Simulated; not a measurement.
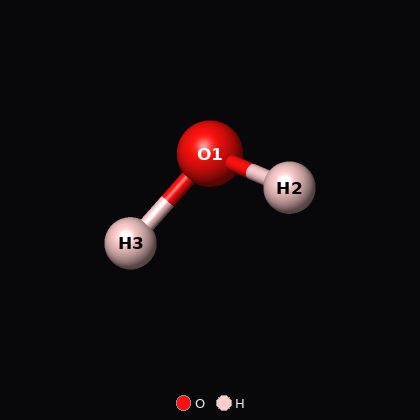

Harmonic vibrations computed with RKS PBE0-D4/def2-TZVP at a stationary point of the same level.

### Is this a minimum or a saddle point?

A minimum: no imaginary frequency, and the lowest mode lies at 1622 cm⁻¹.

### How many vibrational modes are there, and where do they lie?

3 modes: 1622, 3852, 3960 cm⁻¹.

Time and hardware: the PBE0-D4/def2-TZVP vibrational analysis behind this (3 atoms in its input) needed 1.1 s of wall time on 4 threads of Arm Neoverse V1. The host was shared, so the time is rough. The program was a development build.
